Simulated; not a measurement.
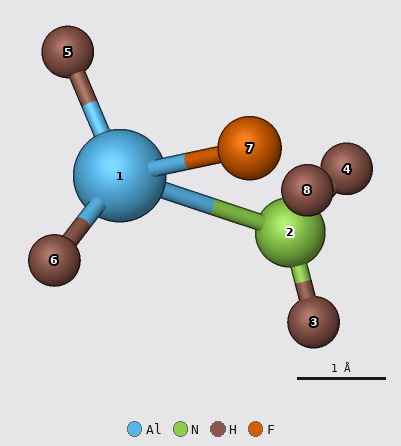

Figure 1. The starting structure (ball-and-stick view, seen at a tilt; atoms are numbered from 1 in the order of the input). Sticks mark near contacts. Bond lengths as drawn: Al–F 1.99 Å, Al–H 1.56 Å, Al–N 2.27 Å and H–N 1.06 Å.

**Geometry relaxation, with input and output: AlNH5F**

- system: AlNH5F
- method: RKS B3LYP/6-31G*

The input holds or restrains some coordinates. It belongs to a series of runs on one base structure; here: pulled along the bonds that form and break, towards end B. Figures and captions count atoms from 1; the log counts them from 0 in places.

**Output**
```
The last accepted step is kept in [file] (removed where the run ends without a failure and the disk answers)
Engine: dft, aarch64-unknown-linux-gnu
Functional definition: B3LYP
  parameter a0 = 0.2
  parameter ax = 0.72
  parameter ac = 0.81
  exchange = (1 - a0 - ax)*slater_x + ax*b88_x + a0*exact_x
  correlation = (1 - ac)*vwn_rpa_c + ac*lyp_c
635 factors; integrals over basis functions are off by at most 6.8e-4 eV
mean field evaluation 1: about -10880.0051 eV, gradient 5.5e1 eV
mean field evaluation 2: about -10869.7220 eV, gradient 8.5e1 eV
mean field evaluation 4: about -10885.5849 eV, gradient 6.5e0 eV
mean field evaluation 8: about -10885.6556 eV, gradient 9.5e-3 eV
mean field -10885.65564321 eV, -400.0404663257 hartree, gradient 7.1e-5 eV, S^2 0.000000; 0 other end points of the search recorded, 0 dependent functions left out
the calculation of the forces begins
reference -10885.65588947 eV, -400.0404753754 hartree; 17, 17 occupied and 42, 42 virtual orbitals, 635 factors
relax step   1: F+E_penalty+E_count = -10885.65564321 eV  Δ(F+E_penalty+E_count) = +0.000e0 eV  max|allowed force component| = 2.770e0 eV/Å  E_restraint = 24.19096553 eV  max|allowed force component, restraints' pulls added| = 2.586e1 eV/Å  Δτ_max = 0.0000 Å  (22 SCF iters, accepted)
  distance Al 0 - F 6 = 1.9900 Å
  distance H 7 - N 1 = 1.3758 Å
  distance Al 0 - N 1 = 2.2700 Å
  distance H 7 - F 6 = 1.2830 Å
these checks for a lower state are left out or cut short: starts, cluster_reference, orbital_swaps, neighbouring_geometries, increment
635 factors; integrals over basis functions are off by at most 5.6e-4 eV
mean field evaluation 16: about -10885.9878 eV, gradient 4.5e-3 eV
mean field -10885.99975135 eV, -400.0531120665 hartree, gradient 4.4e-5 eV, S^2 0.000000; 0 other end points of the search recorded, 0 dependent functions left out
the calculation of the forces begins
reference -10886.00000273 eV, -400.0531213046 hartree; 17, 17 occupied and 42, 42 virtual orbitals, 635 factors
relax step   2: F+E_penalty+E_count = -10885.99975135 eV  Δ(F+E_penalty+E_count) = -3.441e-1 eV  max|allowed force component| = 4.634e0 eV/Å  E_restraint = 9.75517211 eV  max|allowed force component, restraints' pulls added| = 1.747e1 eV/Å  Δτ_max = 0.1943 Å  (28 SCF iters, accepted)
  distance Al 0 - F 6 = 1.8893 Å
  distance H 7 - N 1 = 1.2038 Å
  distance Al 0 - N 1 = 2.5680 Å
  distance H 7 - F 6 = 1.5860 Å
these checks for a lower state are left out or cut short: starts, cluster_reference, orbital_swaps, neighbouring_geometries, increment
635 factors; integrals over basis functions are off by at most 4.0e-4 eV
mean field -10886.53574758 eV, -400.0728095646 hartree, gradient 3.2e-5 eV, S^2 0.000000; 0 other end points of the search recorded, 0 dependent functions left out
the calculation of the forces begins
reference -10886.53600004 eV, -400.0728188425 hartree; 17, 17 occupied and 42, 42 virtual orbitals, 635 factors
relax step   3: F+E_penalty+E_count = -10886.53574758 eV  Δ(F+E_penalty+E_count) = -5.360e-1 eV  max|allowed force component| = 3.787e0 eV/Å  E_restraint = 2.21813900 eV  max|allowed force component, restraints' pulls added| = 6.800e0 eV/Å  Δτ_max = 0.1948 Å  (27 SCF iters, accepted)
  distance Al 0 - F 6 = 1.7650 Å
  distance H 7 - N 1 = 1.0346 Å
  distance Al 0 - N 1 = 2.8038 Å
  distance H 7 - F 6 = 1.9160 Å
these checks for a lower state are left out or cut short: starts, cluster_reference, orbital_swaps, neighbouring_geometries, increment
635 factors; integrals over basis functions are off by at most 4.7e-4 eV
mean field evaluation 32: about -10886.8163 eV, gradient 2.6e-5 eV
mean field -10886.81625799 eV, -400.0831181322 hartree, gradient 2.6e-5 eV, S^2 0.000000; 0 other end points of the search recorded, 0 dependent functions left out
the calculation of the forces begins
reference -10886.81651331 eV, -400.0831275147 hartree; 17, 17 occupied and 42, 42 virtual orbitals, 635 factors
relax step   4: F+E_penalty+E_count = -10886.81625799 eV  Δ(F+E_penalty+E_count) = -2.805e-1 eV  max|allowed force component| = 2.759e0 eV/Å  E_restraint = 0.16034443 eV  max|allowed force component, restraints' pulls added| = 1.893e0 eV/Å  Δτ_max = 0.1947 Å  (24 SCF iters, accepted)
  distance Al 0 - F 6 = 1.6822 Å
  distance H 7 - N 1 = 1.0270 Å
  distance Al 0 - N 1 = 3.0249 Å
  distance H 7 - F 6 = 2.0977 Å
these checks for a lower state are left out or cut short: starts, cluster_reference, orbital_swaps, neighbouring_geometries, increment
635 factors; integrals over basis functions are off by at most 4.7e-4 eV
mean field -10886.98458155 eV, -400.0893039089 hartree, gradient 1.6e-5 eV, S^2 0.000000; 0 other end points of the search recorded, 0 dependent functions left out
the calculation of the forces begins
reference -10886.98483792 eV, -400.0893133301 hartree; 17, 17 occupied and 42, 42 virtual orbitals, 635 factors
relax step   5: F+E_penalty+E_count = -10886.98458155 eV  Δ(F+E_penalty+E_count) = -1.683e-1 eV  max|allowed force component| = 2.530e0 eV/Å  E_restraint = 0.07661175 eV  max|allowed force component, restraints' pulls added| = 1.047e0 eV/Å  Δτ_max = 0.1999 Å  (25 SCF iters, accepted)
  distance Al 0 - F 6 = 1.6862 Å
  distance H 7 - N 1 = 1.0329 Å
  distance Al 0 - N 1 = 3.0541 Å
  distance H 7 - F 6 = 2.1157 Å
these checks for a lower state are left out or cut short: starts, cluster_reference, orbital_swaps, neighbouring_geometries, increment
635 factors; integrals over basis functions are off by at most 4.7e-4 eV
mean field -10887.05882195 eV, -400.0920321933 hartree, gradient 1.8e-5 eV, S^2 0.000000; 0 other end points of the search recorded, 0 dependent functions left out
the calculation of the forces begins
reference -10887.05907710 eV, -400.0920415696 hartree; 17, 17 occupied and 42, 42 virtual orbitals, 635 factors
relax step   6: F+E_penalty+E_count = -10887.05882195 eV  Δ(F+E_penalty+E_count) = -7.424e-2 eV  max|allowed force component| = 1.324e0 eV/Å  E_restraint = 0.02269598 eV  max|allowed force component, restraints' pulls added| = 1.245e0 eV/Å  Δτ_max = 0.1931 Å  (25 SCF iters, accepted)
  distance Al 0 - F 6 = 1.6999 Å
  distance H 7 - N 1 = 1.0590 Å
  distance Al 0 - N 1 = 3.1069 Å
  distance H 7 - F 6 = 2.1552 Å
these checks for a lower state are left out or cut short: starts, cluster_reference, orbital_swaps, neighbouring_geometries, increment
635 factors; integrals over basis functions are off by at most 4.6e-4 eV
mean field -10887.18034574 eV, -400.0964981102 hartree, gradient 2.3e-5 eV, S^2 0.000000; 0 other end points of the search recorded, 0 dependent functions left out
the calculation of the forces begins
reference -10887.18060172 eV, -400.0965075171 hartree; 17, 17 occupied and 42, 42 virtual orbitals, 635 factors
relax step   7: F+E_penalty+E_count = -10887.18034574 eV  Δ(F+E_penalty+E_count) = -1.215e-1 eV  max|allowed force component| = 7.427e-1 eV/Å  E_restraint = 0.01548065 eV  max|allowed force component, restraints' pulls added| = 1.660e-1 eV/Å  Δτ_max = 0.2000 Å  (24 SCF iters, accepted)
  distance Al 0 - F 6 = 1.6836 Å
  distance H 7 - N 1 = 1.0388 Å
  distance Al 0 - N 1 = 3.0977 Å
  distance H 7 - F 6 = 2.1266 Å
these checks for a lower state are left out or cut short: starts, cluster_reference, orbital_swaps, neighbouring_geometries, increment
635 factors; integrals over basis functions are off by at most 4.8e-4 eV
mean field -10887.18897325 eV, -400.0968151651 hartree, gradient 5.2e-5 eV, S^2 0.000000; 0 other end points of the search recorded, 0 dependent functions left out
the calculation of the forces begins
reference -10887.18922961 eV, -400.0968245864 hartree; 17, 17 occupied and 42, 42 virtual orbitals, 635 factors
relax step   8: F+E_penalty+E_count = -10887.18897325 eV  Δ(F+E_penalty+E_count) = -8.628e-3 eV  max|allowed force component| = 8.200e-1 eV/Å  E_restraint = 0.01430410 eV  max|allowed force component, restraints' pulls added| = 8.581e-2 eV/Å  Δτ_max = 0.1161 Å  (20 SCF iters, accepted)
  distance Al 0 - F 6 = 1.6837 Å
  distance H 7 - N 1 = 1.0371 Å
  distance Al 0 - N 1 = 3.1008 Å
  distance H 7 - F 6 = 2.1243 Å
635 factors; integrals over basis functions are off by at most 4.8e-4 eV
mean field evaluation 64: about -10887.1694 eV, gradient 2.8e0 eV
```

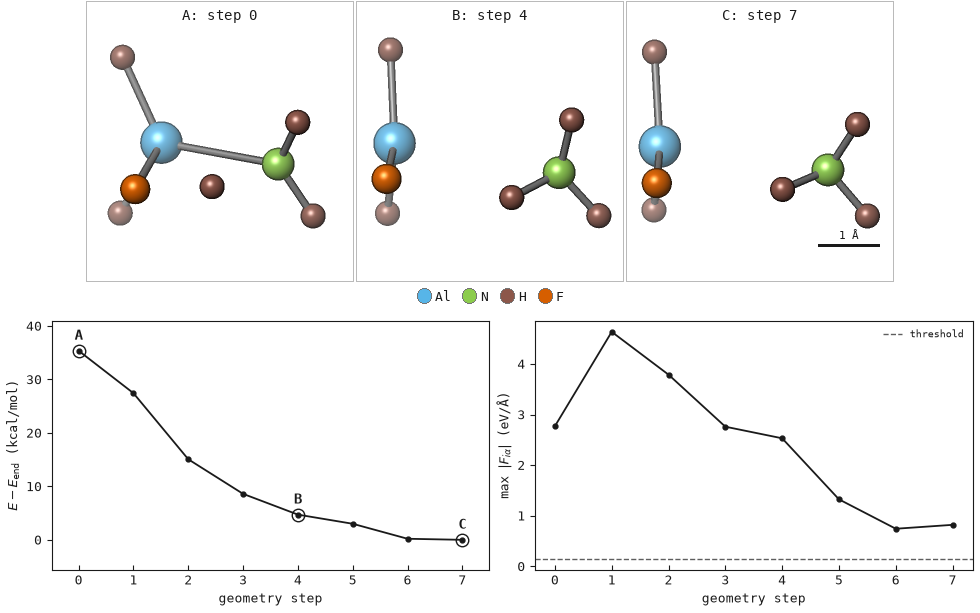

Figure 2. Frames of the restrained relaxation (ball-and-stick view, seen at a tilt) above the curves, on which the letters mark them (the first geometry is step 0 here and step 1 in the log).

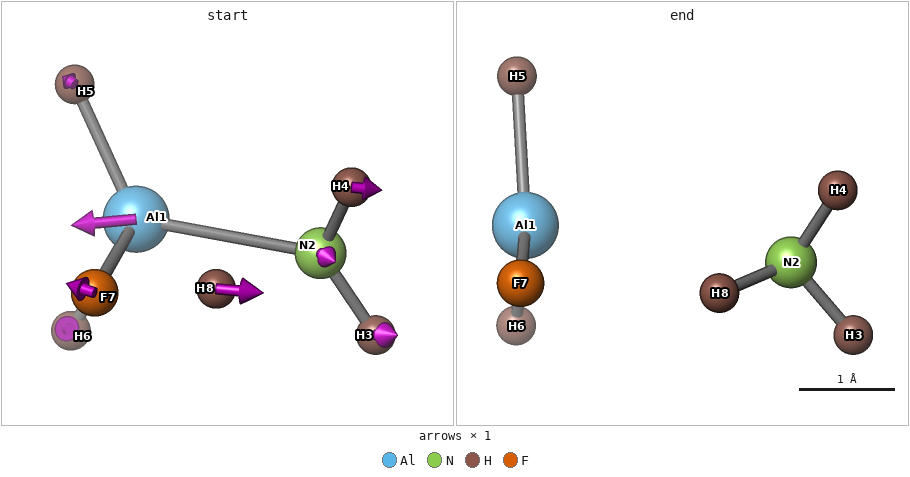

Figure 3. Before (left) and after (right) the restrained relaxation, at one scale (ball-and-stick view, seen at a tilt). The pink arrows give the displacements, at true length. The energy falls by 35.4 kcal/mol in 7 geometry steps. Largest force component: 2.8 eV/Å at the start, 0.82 eV/Å at the end. The largest move after the best rigid fit is that of Al1, 0.70 Å. Largest moves by element: Al 0.70 Å, H 0.52 Å, F 0.36 Å, N 0.29 Å. Among the contacts that change: Al1–N2 2.270 → 3.101 Å, N2–H8 1.376 → 1.037 Å, Al1–F7 1.990 → 1.684 Å, N2–H3 1.060 → 1.017 Å. New bonds form: N2–H8 (1.38 → 1.04 Å). Among the angles that change: H6–Al1–F7 92.8° → 116.7°, H3–N2–H4 120.0° → 108.1°, H5–Al1–F7 105.4° → 116.7°. (Atoms are counted from 1 in the order of the input.)

```
mean field -10887.18897325 eV, -400.0968151651 hartree, gradient 5.2e-5 eV, S^2 0.000000; 1 other end points of the search recorded, 0 dependent functions left out
the calculation of the forces begins
reference -10887.18922961 eV, -400.0968245864 hartree; 17, 17 occupied and 42, 42 virtual orbitals, 635 factors
Total energy: -10887.18922961 eV, -400.0968245864 hartree
Atom 0 at    -0.057111     0.420969    -0.555562 Å, force    -0.008135     0.123869     0.752410 eV/Å
Atom 1 at    -0.032257     0.111643     2.529657 Å, force    -0.104296     0.693425    -0.819975 eV/Å
Atom 2 at    -0.797288    -0.158306     3.142471 Å, force    -0.008193     0.011080     0.014352 eV/Å
Atom 3 at     0.832451     0.057000     3.060888 Å, force     0.022278    -0.015489     0.037230 eV/Å
Atom 4 at     1.402306    -0.035015    -0.955605 Å, force     0.013255    -0.008584    -0.026479 eV/Å
Atom 5 at    -1.404220    -0.240590    -1.054553 Å, force    -0.002689    -0.008632    -0.002679 eV/Å
Atom 6 at    -0.191740     1.879762     0.274289 Å, force     0.001304    -0.081798    -0.276587 eV/Å
Atom 7 at    -0.169142     1.101036     2.250615 Å, force     0.086475    -0.713871     0.321728 eV/Å
Dipole moment:     0.011014    -0.077426     0.382056 e Å
```

**Trajectory as extended XYZ (Å, eV, eV/Å), 8 frames, from step=1 to step=8**
```
8
Properties=species:S:1:pos:R:3:forces:R:3 step=1 energy=-10885.65564
Al    0.0000    0.0000    0.0000   -0.3458   2.7491   1.8440
N     0.0000    0.0000    2.2700   -0.1943   2.7701  -1.9241
H    -0.8770   -0.2713    2.8000    1.8962   0.4395  -0.2983
H     0.8770    0.2713    2.8000   -1.5602  -1.3464  -0.1567
H     1.3510    0.0000   -0.7800    0.4833  -0.4711   0.1781
H    -1.3510    0.0000   -0.7800   -0.4566  -0.8387   0.0629
F    -0.2489    1.8720    0.6275    0.4999  -1.2970   0.0447
H    -0.1681    1.2645    1.7547   -0.3225  -2.0056   0.2493
8
Properties=species:S:1:pos:R:3:forces:R:3 step=2 energy=-10885.99975
Al   -0.0102    0.1002   -0.1662   -0.2807   3.5668   2.3078
N    -0.0102    0.0616    2.4015   -0.3289   3.7918  -4.6336
H    -0.8726   -0.2707    2.8285    0.8139   0.1903   0.8445
H     0.8822    0.2605    2.8334   -0.2612  -1.0602   1.2150
H     1.3706   -0.0056   -0.7884    0.9685  -0.5955  -0.1834
H    -1.3736   -0.0117   -0.7921   -1.1438  -1.0229  -0.4289
F    -0.2421    1.8597    0.4816    0.5700  -1.8263  -0.5034
H    -0.1611    1.1426    1.8939   -0.3379  -3.0441   1.3820
8
Properties=species:S:1:pos:R:3:forces:R:3 step=3 energy=-10886.53575
Al   -0.0185    0.2129   -0.3084   -0.1334   2.9666   1.8760
N    -0.0169    0.1143    2.4937   -0.2060   1.7589  -3.7873
H    -0.8688   -0.2711    2.8546    0.3901  -0.2213   1.1792
H     0.8928    0.2435    2.8689    0.4372  -1.1010   1.6259
H     1.3930   -0.0183   -0.7954    1.0145  -0.6377  -0.2741
H    -1.4019   -0.0339   -0.8048   -1.3055  -1.1290  -0.5523
F    -0.2298    1.8474    0.3232    0.4910  -1.1577  -0.3229
H    -0.1667    1.0418    2.0604   -0.6878  -0.4788   0.2556
8
Properties=species:S:1:pos:R:3:forces:R:3 step=4 energy=-10886.81626
Al   -0.0256    0.3379   -0.4575   -0.1445   0.8766   1.0478
N    -0.0215    0.1292    2.5602    0.4849   1.6192  -2.7593
H    -0.8594   -0.2963    2.9134    0.4732  -0.2594   1.0117
H     0.9181    0.1934    2.9382   -0.6630  -0.9285   0.9168
H     1.4376   -0.0515   -0.8114    0.2665  -0.3416  -0.1891
H    -1.4596   -0.0988   -0.8330   -0.3373  -0.6888  -0.3220
F    -0.2023    1.8659    0.2235    0.2519   0.1452   0.0053
H    -0.2043    1.0567    2.1589   -0.3317  -0.4228   0.2889
8
Properties=species:S:1:pos:R:3:forces:R:3 step=5 energy=-10886.98458
Al   -0.0051    0.3855   -0.4849   -0.2283   0.5567   0.9729
N    -0.0648    0.1186    2.5569   -0.2214   1.4275  -2.5299
H    -0.8128   -0.2759    3.1066    0.6672  -0.1820   0.6967
H     0.9108    0.1909    2.8210   -0.4013  -0.6131   0.9628
H     1.4330   -0.0881   -0.8828    0.1769  -0.1524  -0.0785
H    -1.4148   -0.1348   -0.9026   -0.1836  -0.3530  -0.2109
F    -0.1333    1.8870    0.2717    0.1841  -0.0620  -0.1785
H    -0.3299    1.0533    2.2063    0.0064  -0.6216   0.3653
8
Properties=species:S:1:pos:R:3:forces:R:3 step=6 energy=-10887.05882
Al   -0.0294    0.4497   -0.5460    0.2160   0.1217   0.8540
N    -0.0439    0.1049    2.5416   -0.5787   1.3148  -0.6666
H    -0.7317   -0.3390    3.1839    1.0515   0.4311  -0.2839
H     0.8831    0.3082    2.9719   -1.1439  -0.4296  -0.0335
H     1.3697   -0.1730   -0.9950   -0.1165   0.1777   0.0519
H    -1.4121   -0.1660   -1.0386    0.0294   0.1893   0.0942
F    -0.0110    1.9097    0.3246   -0.1127  -0.4815  -0.5706
H    -0.4417    1.0420    2.2498    0.6549  -1.3236   0.5545
8
Properties=species:S:1:pos:R:3:forces:R:3 step=7 energy=-10887.18035
Al   -0.0292    0.4255   -0.5433   -0.0441   0.1082   0.6323
N    -0.0663    0.1038    2.5374    0.0326   0.5926  -0.7427
H    -0.7669   -0.2071    3.2097    0.0239   0.1336  -0.1379
H     0.8373    0.1179    3.0130   -0.1660   0.0447  -0.0797
H     1.4029   -0.0590   -1.0051    0.0299   0.0010   0.0293
H    -1.3974   -0.2126   -1.0095   -0.0270  -0.0159   0.0044
F    -0.1201    1.8975    0.2686    0.0126  -0.1270  -0.2080
H    -0.2773    1.0706    2.2215    0.1381  -0.7372   0.5022
8
Properties=species:S:1:pos:R:3:forces:R:3 step=8 energy=-10887.18897
Al   -0.0571    0.4210   -0.5556   -0.0081   0.1239   0.7524
N    -0.0323    0.1116    2.5297   -0.1043   0.6934  -0.8200
H    -0.7973   -0.1583    3.1425   -0.0082   0.0111   0.0144
H     0.8325    0.0570    3.0609    0.0223  -0.0155   0.0372
H     1.4023   -0.0350   -0.9556    0.0133  -0.0086  -0.0265
H    -1.4042   -0.2406   -1.0546   -0.0027  -0.0086  -0.0027
F    -0.1917    1.8798    0.2743    0.0013  -0.0818  -0.2766
H    -0.1691    1.1010    2.2506    0.0865  -0.7139   0.3217
```

The run was set up as follows.

**The input**
```yaml
crystal:
  periodic: [false, false, false]
  atoms:
    - { symbol: Al, position_ang: [0.0, 0.0, 0.0] }
    - { symbol: "N", position_ang: [0.0, 0.0, 2.27] }
    - { symbol: H, position_ang: [-0.877, -0.2713, 2.8] }
    - { symbol: H, position_ang: [0.877, 0.2713, 2.8] }
    - { symbol: H, position_ang: [1.351, 0.0, -0.78] }
    - { symbol: H, position_ang: [-1.351, 0.0, -0.78] }
    - { symbol: F, position_ang: [-0.2489, 1.872, 0.6275] }
    - { symbol: H, position_ang: [-0.1681, 1.2645, 1.7547] }
basis:
  gaussian: { orbitals: "6-31G*" }
hamiltonian:
  xc: b3lyp
relax:
  f_tol: 0.15
  max_steps: 25
  restrain:
    - { distance: [0, 6], at: 1.69, k: 30.0 }
    - { distance: [7, 1], at: 1.06, k: 30.0 }
    - { distance: [0, 1], at: 3.12, k: 30.0 }
    - { distance: [7, 6], at: 2.12, k: 30.0 }
```

Command:
```bash
dft run input.yaml --threads 1 --pin off --max-ram 2048MiB --backend cpu --events-out ev --progress --plain --runs-dir out
```

**Results in brief**

```tsv
quantity	value
outcome	converged under the restraints of the input
total energy	−10887.1892 eV
mean-field energy	−10887.1892 eV
largest force (length of the vector) at the end, held atoms and coordinates included	1.079 eV/Å
hardware	1 thread of Arm Neoverse V1, 24 GiB of memory available, shared host
wall time	19 s
peak memory	0.13 GiB
```
